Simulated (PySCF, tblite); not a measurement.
# Si4H10: changes of charge, electronic excitations, EPR parameters

Aim: compute the changes of charge, electronic excitations, EPR parameters of Si4H10 (`[SiH3][SiH2][SiH2][SiH3]`).

Programs: tblite 0.8.0 and PySCF 2.14.0, with routines of our own; each step states its level. All values are computed. Atoms count from 0.

## 1. The starting structure

14 atoms, charge 0, multiplicity 1; geometry from: start built from the parent or by distance geometry.

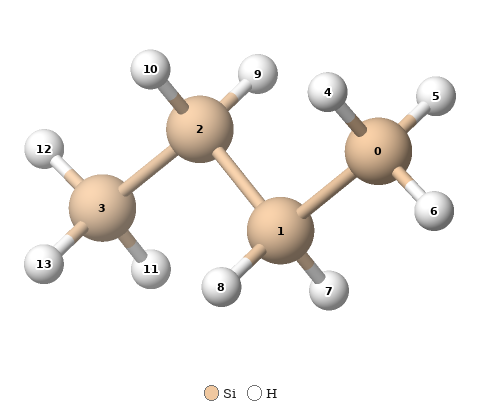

The starting geometry (silicon light orange, hydrogen white).

## 2. Optimising the geometry with GFN2-xTB

The job: settings as JSON, then the geometry in Å.

```
{"job": {"kind": "relax", "xc": "GFN2-xTB", "basis": "xTB"}, "charge": 0, "multiplicity": 1}
Si     2.843100    -0.183200     0.077800
Si     0.648000    -0.905600     0.190500
Si    -0.641300     0.906600    -0.210400
Si    -2.829400     0.191700    -0.103700
H      3.070800     0.888700     1.097200
H      3.099400     0.366600    -1.279600
H      3.773900    -1.287700     0.335100
H      0.408700    -1.977200    -0.783600
H      0.369900    -1.468900     1.566300
H     -0.370200     1.459400    -1.562200
H     -0.404200     1.982300     0.781800
H     -3.082500    -0.899300    -1.086000
H     -3.784700     1.295900    -0.329500
H     -3.103000    -0.370200     1.261900
```

On the command line:

```console
$ OMP_NUM_THREADS=1 python redox_run.py task.json out
```

One launch serves the whole session: the jobs run in the order shown.

Output:

```text
step      E/eV     max force
  0    -325.56382    1.106
  1    -325.61106    0.594
  2    -325.65345    0.338
  3    -325.66196    0.333
  4    -325.68282    0.311
  5    -325.69288    0.320
  6    -325.70841    0.319
  7    -325.71797    0.322
  8    -325.72714    0.227
  9    -325.73395    0.214
 10    -325.74079    0.182
 11    -325.74500    0.132
 12    -325.74743    0.108
 13    -325.74991    0.151
 14    -325.75358    0.216
 15    -325.75798    0.228
 16    -325.76149    0.156
 17    -325.76333    0.095
 18    -325.76453    0.111
 19    -325.76651    0.187
 20    -325.77004    0.262
 21    -325.77455    0.245
 22    -325.77781    0.123
 23    -325.77919    0.068
 24    -325.77984    0.063
 25    -325.78083    0.119
 26    -325.78271    0.170
 27    -325.78538    0.172
 28    -325.78763    0.107
 29    -325.78865    0.062
 30    -325.78906    0.047
 31    -325.78934    0.054
 32    -325.78964    0.044
 33    -325.78989    0.033
 34    -325.79007    0.037
 35    -325.79021    0.039
 36    -325.79031    0.028
 37    -325.79036    0.014
 38    -325.79037    0.006
```

Along the way: (not every step is listed)

```csv
step,energy from step 0 (eV),largest force (eV/Å)
0,0.0000,1.1057
1,-0.0472,0.5941
2,-0.0896,0.3382
3,-0.0981,0.3334
4,-0.1190,0.3107
5,-0.1291,0.3199
6,-0.1446,0.3191
7,-0.1541,0.3221
8,-0.1633,0.2266
10,-0.1770,0.1824
12,-0.1836,0.1085
14,-0.1898,0.2162
16,-0.1977,0.1559
18,-0.2007,0.1114
20,-0.2062,0.2617
22,-0.2140,0.1232
24,-0.2160,0.0632
26,-0.2189,0.1698
28,-0.2238,0.1068
30,-0.2252,0.0473
32,-0.2258,0.0444
33,-0.2261,0.0334
34,-0.2262,0.0369
35,-0.2264,0.0394
36,-0.2265,0.0283
37,-0.2265,0.0144
38,-0.2265,0.0059
```

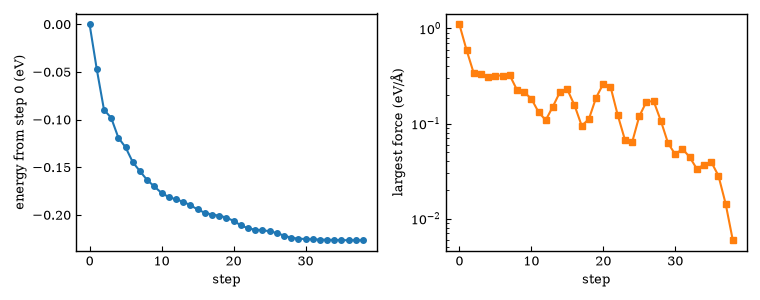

Energy and largest force along the relaxation.

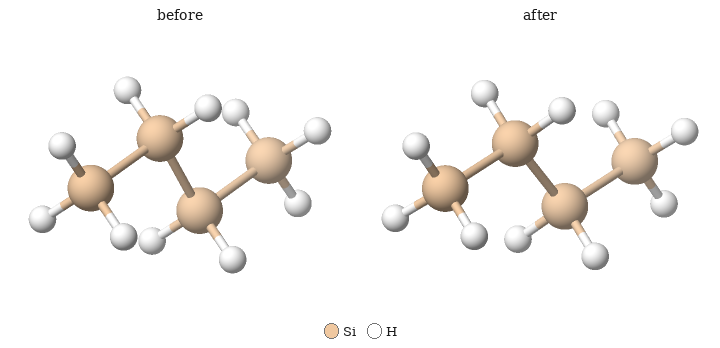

Before and after, at one scale.

Close pairs (by a distance rule), those that changed most:

```csv
bond,before (Å),after (Å),change (Å)
Si1–Si2,2.260,2.324,+0.065
Si1–H8,1.512,1.474,-0.038
Si3–H13,1.502,1.466,-0.036
Si0–H4,1.497,1.466,-0.031
Si3–H11,1.490,1.466,-0.024
Si0–H5,1.487,1.466,-0.021
Si3–H12,1.477,1.466,-0.011
Si2–H9,1.485,1.474,-0.011
```

The final coordinates are the input of the step that follows.

## 3. Infrared spectrum with GFN2-xTB

The job: settings as JSON, then the geometry in Å.

```
{"job": {"kind": "ir", "xc": "GFN2-xTB", "basis": "xTB"}, "charge": 0, "multiplicity": 1}
Si     3.027431    -0.227691     0.092920
Si     0.794268    -0.826712     0.191161
Si    -0.793487     0.825602    -0.198498
Si    -3.027301     0.228336    -0.098433
H      3.342005     0.815725     1.072916
H      3.375759     0.314906    -1.223230
H      3.966804    -1.324041     0.345755
H      0.546403    -1.938233    -0.745303
H      0.512874    -1.439981     1.501800
H     -0.514391     1.437406    -1.510219
H     -0.544524     1.937834     0.736397
H     -3.344688    -0.814635    -1.078244
H     -3.966768     1.325495    -0.348880
H     -3.375741    -0.314957     1.217526
```

Output:

```text
mode    cm-1     km/mol
  1      13.4      0.03
  2      30.4      0.00
  3      36.5      0.00
  4      63.5      1.08
  5     111.1      0.00
  6     295.8     47.45
  7     339.2      0.00
  8     365.5      0.00
  9     416.2     74.72
 10     425.8     35.61
 11     450.4      0.00
 12     464.7      2.37
 13     464.8      0.36
 14     508.5      0.00
 15     557.0      4.67
 16     578.7   1432.07
 17     588.6      0.17
 18     673.4      0.01
 19     778.9   1127.78
 20     787.2      0.45
 21     814.4     66.35
 22     815.0     85.66
 23     826.4      2.38
 24     828.4    232.95
 25     838.3    463.08
 26     849.4      0.10
 27    2127.9      1.90
 28    2131.4      0.54
 29    2144.0    572.30
 30    2148.5    255.57
 31    2225.7    150.20
 32    2228.3    665.51
 33    2229.5     31.89
 34    2232.8     59.52
 35    2233.4    946.94
 36    2235.9    229.49
ZPE 208.501  H(298)-E 239.741  G(298)-E 116.614 kJ/mol  S 412.97 J/(mol K)
```

Which atoms move in the most intense modes:

```csv
cm⁻¹,km/mol,atoms
579,1432.1,"H10 21 %, H8 21 %, H7 20 %, H9 20 %"
779,1127.8,"H6 15 %, H5 14 %, H4 14 %, H12 14 %"
828,232.9,"H12 33 %, H6 22 %, H13 13 %, H11 12 %"
838,463.1,"H9 23 %, H10 23 %, H7 22 %, H8 22 %"
2144,572.3,"H10 36 %, H7 27 %, H9 16 %, H8 15 %"
2148,255.6,"H9 33 %, H8 30 %, H10 18 %, H7 14 %"
2228,665.5,"H6 63 %, H12 13 %, H4 11 %"
2233,946.9,"H4 42 %, H13 22 %, H5 18 %"
```

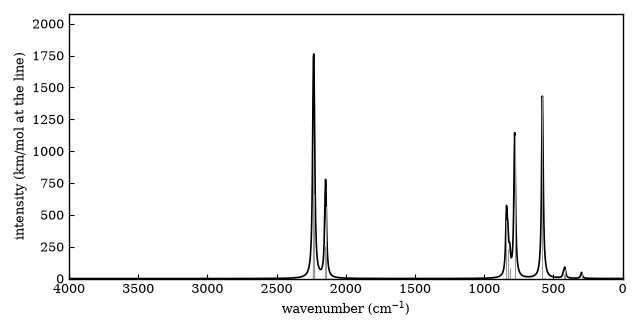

The infrared spectrum from these modes, unscaled. Lines are broadened to a width of 14 cm⁻¹ (Lorentzian).

## 4. Relaxing the molecule at PBE0-D3(BJ)/ma-def2-SVP

Settings changed since step 3:

```diff
@@ -1,2 +1,2 @@
-{"job": {"kind": "ir", "xc": "GFN2-xTB", "basis": "xTB"}, "charge": 0, "multiplicity": 1}
+{"job": {"xc": "PBE0", "basis": "ma-def2-SVP", "d3": "d3bj", "grid": 1, "kind": "geom"}, "charge": 0, "multiplicity": 1}
 Si     3.027431    -0.227691     0.092920
```

Output:

```text
step   0  E = -1163.10922013  max force = 0.011747
step   1  E = -1163.11594775  max force = 0.002010
step   2  E = -1163.11630659  max force = 0.000652
step   3  E = -1163.11634523  max force = 0.000495
step   4  E = -1163.11634967  max force = 0.000033
optimisation converged
```

It took 33 s on 1 thread of Arm Neoverse V1, shared host; peak memory 0.52 GiB.

The steps of the relaxation:

```csv
step,energy from step 0 (eV),largest force component (eV/Å)
0,0.0000,0.6041
1,-0.1831,0.1034
2,-0.1928,0.0335
3,-0.1939,0.0255
4,-0.1940,0.0017
```

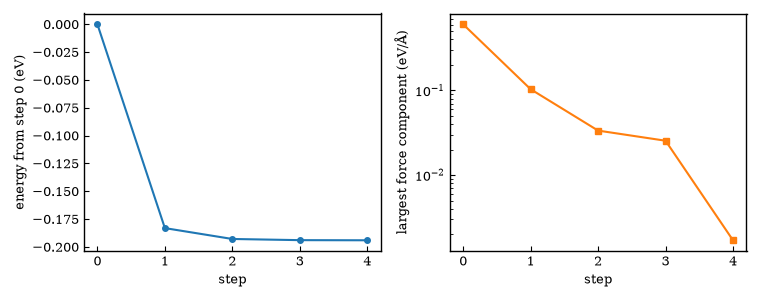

Energy and largest force along the relaxation.

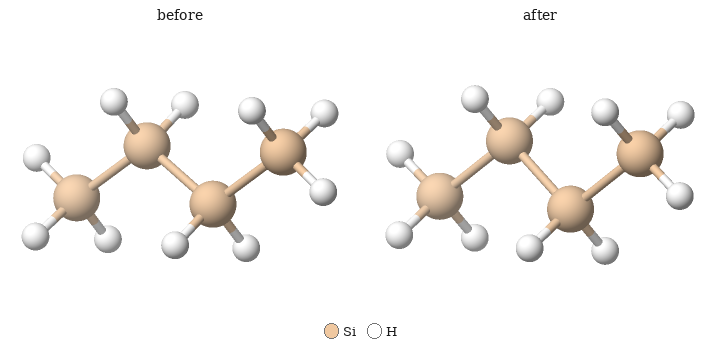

The geometry before (left) and after (right).

Close pairs (by a distance rule), those that changed most:

```csv
bond,before (Å),after (Å),change (Å)
Si0–Si1,2.314,2.344,+0.030
Si2–Si3,2.314,2.344,+0.030
Si0–H5,1.466,1.495,+0.030
Si0–H6,1.466,1.495,+0.030
Si0–H4,1.466,1.495,+0.030
Si3–H13,1.466,1.495,+0.030
Si3–H11,1.466,1.495,+0.029
Si3–H12,1.466,1.495,+0.029
```

The next job starts from the end point, and lists it.

```csv
at the end point,value
point group (found at 0.08 Å tolerance),C2h
"rotational constants (GHz, main isotopes)","7.359, 0.823, 0.767"
dipole moment (D),0.00
```

## 5. Single point (Si4H10): wB97X-D3(BJ)/ma-def2-TZVP

Geometry: PBE0-D3(BJ)/ma-def2-SVP.

The job: settings as JSON, then the geometry in Å.

```
{"job": {"kind": "sp", "xc": "wB97X", "basis": "ma-def2-TZVP", "d3": "d3bj", "grid": 2}, "charge": 0, "multiplicity": 1}
Si     2.949386    -0.239871     0.115245
Si     0.705523    -0.912328     0.211607
Si    -0.705674     0.911623    -0.219084
Si    -2.949725     0.240042    -0.120822
H      3.194724     0.830614     1.130023
H      3.246839     0.311205    -1.242610
H      3.874582    -1.383153     0.385643
H      0.448161    -1.986009    -0.800426
H      0.395934    -1.466245     1.568293
H     -0.396810     1.464868    -1.576207
H     -0.447351     1.985699     0.792292
H     -3.196664    -0.829882    -1.135802
H     -3.874619     1.383912    -0.389762
H     -3.246044    -0.311460     1.237107
```

Output:

```text
coarse grid: 12696 points
cycle   1  E = -1164.1041739566  dE = -5.060e-01  |g| = 2.538e-01  |ddm| = 2.572e+00
cycle   2  E = -1164.1281948952  dE = -2.402e-02  |g| = 1.027e-01  |ddm| = 3.077e-01
cycle   3  E = -1164.1308532722  dE = -2.658e-03  |g| = 2.787e-02  |ddm| = 1.088e-01
cycle   4  E = -1164.1312414397  dE = -3.882e-04  |g| = 4.350e-03  |ddm| = 4.819e-02
cycle   5  E = -1164.1312525391  dE = -1.110e-05  |g| = 1.376e-03  |ddm| = 7.782e-03
cycle   6  E = -1164.1312536271  dE = -1.088e-06  |g| = 4.053e-04  |ddm| = 2.468e-03
final grid: 101424 points
cycle   7  E = -1164.1322082419  dE = -1.231e-05  |g| = 1.758e-03  |ddm| = 8.375e-03
cycle   8  E = -1164.1322085138  dE = -2.719e-07  |g| = 5.236e-04  |ddm| = 1.452e-03
cycle   9  E = -1164.1322085391  dE = -2.524e-08  |g| = 8.216e-05  |ddm| = 2.959e-04
cycle  10  E = -1164.1322085429  dE = -3.845e-09  |g| = 1.868e-05  |ddm| = 1.961e-04
converged SCF energy = -1164.1322085429
```

Run time: 12 s. Hardware: 1 thread of Arm Neoverse V1, shared host; peak memory 0.78 GiB.

## 6. Single point (Si4H10+ (doublet)): wB97X-D3(BJ)/ma-def2-TZVP

Geometry: PBE0-D3(BJ)/ma-def2-SVP, that of another charge or spin state.

Settings changed since step 5:

```diff
@@ -1,2 +1,2 @@
-{"job": {"kind": "sp", "xc": "wB97X", "basis": "ma-def2-TZVP", "d3": "d3bj", "grid": 2}, "charge": 0, "multiplicity": 1}
+{"job": {"kind": "sp", "xc": "wB97X", "basis": "ma-def2-TZVP", "d3": "d3bj", "grid": 2}, "charge": 1, "multiplicity": 2}
 Si     2.949386    -0.239871     0.115245
```

Output:

```text
final grid: 101424 points
cycle   1  E = -1163.7728499516  dE = -2.648e-02  |g| = 9.219e-02  |ddm| = 3.259e-01
cycle   2  E = -1163.7773390239  dE = -4.489e-03  |g| = 5.193e-02  |ddm| = 1.371e-01
cycle   3  E = -1163.7787314331  dE = -1.392e-03  |g| = 7.217e-03  |ddm| = 4.246e-02
cycle   4  E = -1163.7788689268  dE = -1.375e-04  |g| = 3.809e-03  |ddm| = 1.413e-02
cycle   5  E = -1163.7789237020  dE = -5.478e-05  |g| = 1.656e-03  |ddm| = 1.012e-02
cycle   6  E = -1163.7789405014  dE = -1.680e-05  |g| = 1.214e-03  |ddm| = 4.603e-03
cycle   7  E = -1163.7789551422  dE = -1.464e-05  |g| = 6.849e-04  |ddm| = 5.970e-03
cycle   8  E = -1163.7789621229  dE = -6.981e-06  |g| = 2.187e-04  |ddm| = 6.099e-03
cycle   9  E = -1163.7789626534  dE = -5.305e-07  |g| = 6.935e-05  |ddm| = 1.738e-03
cycle  10  E = -1163.7789626846  dE = -3.118e-08  |g| = 2.525e-05  |ddm| = 3.860e-04
cycle  11  E = -1163.7789626874  dE = -2.864e-09  |g| = 1.060e-05  |ddm| = 9.259e-05
converged SCF energy = -1163.7789626874
```

Wall time 25 s (1 thread of Arm Neoverse V1, shared host); peak memory 0.83 GiB.

## 7. Geometry optimisation with GFN2-xTB

This step treats Si₄H₁₀+ (doublet).

The job: settings as JSON, then the geometry in Å.

```
{"job": {"kind": "relax", "xc": "GFN2-xTB", "basis": "xTB"}, "charge": 1, "multiplicity": 2}
Si     2.965600    -0.246000     0.110000
Si     0.694800    -0.903700     0.188600
Si    -0.688200     0.904000    -0.215900
Si    -2.952200     0.254700    -0.141400
H      3.191500     0.826800     1.141400
H      3.235800     0.309500    -1.251400
H      3.875000    -1.377300     0.374600
H      0.459600    -1.977000    -0.795400
H      0.404900    -1.473100     1.567100
H     -0.406200     1.462200    -1.570900
H     -0.454300     1.981700     0.785400
H     -3.205100    -0.836600    -1.135900
H     -3.885800     1.386300    -0.373200
H     -3.238600    -0.313400     1.228200
```

Output:

```text
step      E/eV     max force
  0    -314.01483    1.448
  1    -314.12036    0.938
  2    -314.18509    0.327
  3    -314.19057    0.258
  4    -314.20665    0.194
  5    -314.21135    0.206
  6    -314.21831    0.139
  7    -314.22011    0.077
  8    -314.22110    0.080
  9    -314.22201    0.076
 10    -314.22350    0.096
 11    -314.22480    0.090
 12    -314.22564    0.072
 13    -314.22621    0.080
 14    -314.22699    0.108
 15    -314.22822    0.125
 16    -314.22965    0.103
 17    -314.23061    0.066
 18    -314.23104    0.041
 19    -314.23131    0.049
 20    -314.23177    0.074
 21    -314.23256    0.098
 22    -314.23350    0.089
 23    -314.23419    0.071
 24    -314.23464    0.068
 25    -314.23509    0.058
 26    -314.23560    0.073
 27    -314.23604    0.059
 28    -314.23629    0.039
 29    -314.23645    0.032
 30    -314.23668    0.051
 31    -314.23708    0.078
 32    -314.23762    0.081
 33    -314.23805    0.049
 34    -314.23825    0.028
 35    -314.23833    0.022
 36    -314.23843    0.028
 37    -314.23857    0.029
 38    -314.23877    0.036
 39    -314.23897    0.033
 40    -314.23907    0.018
 41    -314.23910    0.009
```

Step by step: (not every step is listed)

```csv
step,energy from step 0 (eV),largest force (eV/Å)
0,0.0000,1.4482
1,-0.1055,0.9381
2,-0.1703,0.3269
3,-0.1757,0.2580
4,-0.1918,0.1944
5,-0.1965,0.2065
6,-0.2035,0.1390
7,-0.2053,0.0769
8,-0.2063,0.0802
10,-0.2087,0.0960
12,-0.2108,0.0716
14,-0.2122,0.1080
16,-0.2148,0.1034
18,-0.2162,0.0407
20,-0.2169,0.0744
22,-0.2187,0.0890
24,-0.2198,0.0680
26,-0.2208,0.0731
28,-0.2215,0.0394
30,-0.2218,0.0511
32,-0.2228,0.0810
34,-0.2234,0.0277
36,-0.2236,0.0282
37,-0.2237,0.0291
38,-0.2239,0.0364
39,-0.2241,0.0327
40,-0.2242,0.0181
41,-0.2243,0.0086
```

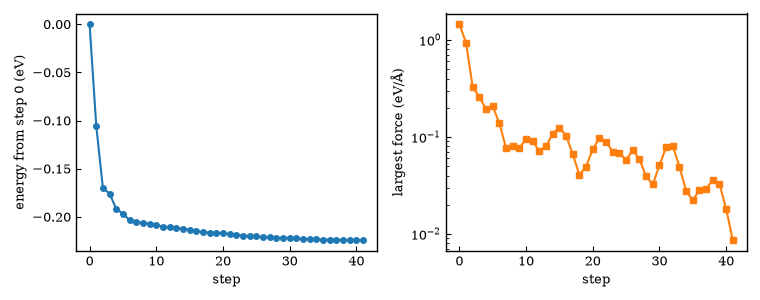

Energy and force, step by step.

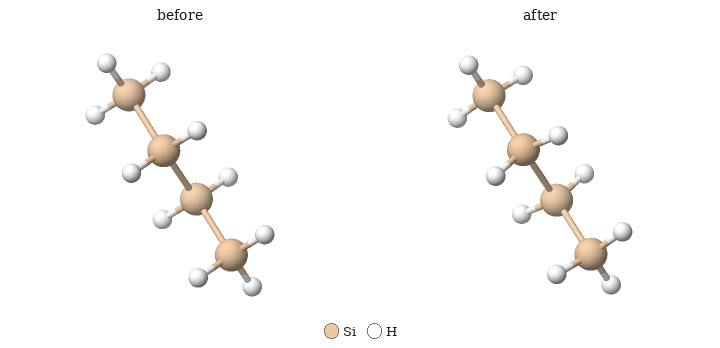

The geometry before (left) and after (right).

Close pairs (by a distance rule), those that changed most:

```csv
bond,before (Å),after (Å),change (Å)
Si1–Si2,2.312,2.447,+0.135
Si1–H8,1.519,1.466,-0.053
Si3–H13,1.510,1.461,-0.049
Si0–H4,1.505,1.461,-0.044
Si3–H11,1.498,1.461,-0.037
Si0–H5,1.495,1.461,-0.034
Si2–H9,1.492,1.466,-0.026
Si2–Si3,2.356,2.383,+0.026
```

The next job starts from the end point, and lists it.

## 8. Harmonic vibrations with GFN2-xTB

The job: settings as JSON, then the geometry in Å.

```
{"job": {"kind": "ir", "xc": "GFN2-xTB", "basis": "xTB"}, "charge": 1, "multiplicity": 2}
Si     2.949610    -0.184817     0.098370
Si     0.704349    -0.974951     0.220751
Si    -0.704593     0.973054    -0.234951
Si    -2.950050     0.185466    -0.109544
H      3.081515     0.855987     1.115203
H      3.132183     0.348243    -1.249547
H      3.815747    -1.329770     0.362373
H      0.294168    -1.998288    -0.744948
H      0.244443    -1.507495     1.506925
H     -0.246303     1.503709    -1.522308
H     -0.291030     1.998121     0.727921
H     -3.085985    -0.854667    -1.126681
H     -3.815223     1.331961    -0.370782
H     -3.131926    -0.348483     1.238383
```

Output:

```text
mode    cm-1     km/mol
  1      17.8      0.03
  2      31.8      0.02
  3      37.7      0.01
  4      58.4      0.62
  5      88.6      0.00
  6     201.2      0.00
  7     279.3     35.33
  8     302.5      0.00
  9     345.0     52.65
 10     347.5      0.81
 11     361.8      0.64
 12     378.1      0.04
 13     388.8     75.70
 14     397.9      0.05
 15     429.1      0.01
 16     441.1     22.37
 17     446.1      0.02
 18     471.9     80.48
 19     701.6   1866.66
 20     721.4      0.17
 21     747.7     11.62
 22     748.7    184.80
 23     750.2      1.27
 24     752.8    233.22
 25     818.4    370.68
 26     826.9      0.65
 27    2223.9      0.33
 28    2239.5    187.67
 29    2241.4    102.78
 30    2246.2    113.15
 31    2282.0      3.83
 32    2285.2     64.04
 33    2296.0     15.14
 34    2301.4    699.89
 35    2302.2     57.01
 36    2304.5    424.98
ZPE 202.256  H(298)-E 237.070  G(298)-E 106.028 kJ/mol  S 439.52 J/(mol K)
```

The strongest bands and the atoms that carry them (share of the mass-weighted mode):

```csv
cm⁻¹,km/mol,atoms
702,1866.7,"H4 16 %, H5 15 %, H6 15 %, H11 15 %"
749,184.8,"H11 37 %, H13 30 %, H5 13 %, H4 13 %"
753,233.2,"H12 32 %, H6 26 %, H13 12 %"
818,370.7,"H8 25 %, H7 25 %, H9 21 %, H10 21 %"
2240,187.7,"H8 49 %, H10 41 %"
2246,113.2,"H7 37 %, H10 24 %, H8 17 %, H9 15 %"
2301,699.9,"H4 29 %, H5 27 %, H13 18 %, H11 13 %"
2304,425.0,"H6 59 %, H12 16 %"
```

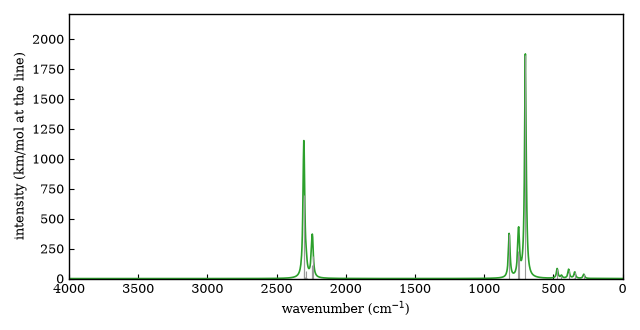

The infrared spectrum from these modes, unscaled. Lines are broadened to a width of 14 cm⁻¹ (Lorentzian).

(Continued in part 2 of 4.)
